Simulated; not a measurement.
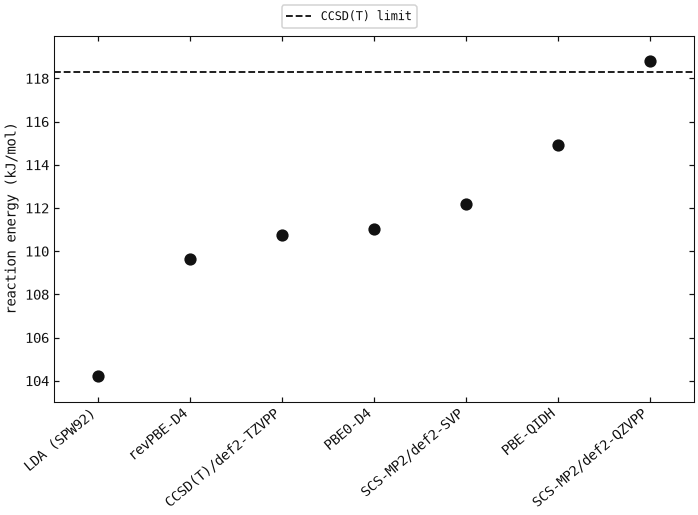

Electronic reaction energy of C₂H₇MgNS (C[N](C)[Mg][SH]) + H₂ ([H][H]) → C₂H₇MgN (C[N](C)[MgH]) + H₂S (S) (SMILES in brackets) at several levels (functionals in def2-TZVPP unless a basis is named), isolated molecules at PBE0-D4 triple-zeta geometries, minima by their frequencies, no zero-point or thermal terms. The line is frozen-core CCSD(T) at the basis limit (MP2 extrapolated from triple and quadruple zeta, plus CCSD(T) less MP2 in a smaller set). PBE-QIDH holds a correlation term that converges slowly with the basis, so part of the distance to the limit is basis error. No dispersion term is added to PBE-QIDH. The distance of CCSD(T)/def2-TZVPP, SCS-MP2/def2-SVP and SCS-MP2/def2-QZVPP to the limit includes basis error. The limit lies 7.6 kJ/mol from CCSD(T)/def2-TZVPP, so the line itself is uncertain by a part of that.

**What range do the values span, the line included?**

From 104.2 kJ/mol (LDA (SPW92)) to 118.8 kJ/mol (SCS-MP2/def2-QZVPP).

**Which level comes closest to the line (CCSD(T) limit), and which misses most?**

Closest SCS-MP2/def2-QZVPP (118.8 kJ/mol), against 118.3 kJ/mol; farthest LDA (SPW92) (104.2 kJ/mol).

Note: outer-core shells are correlated without core-valence functions, which makes the correlated values less sure; one conformer of each flexible molecule.
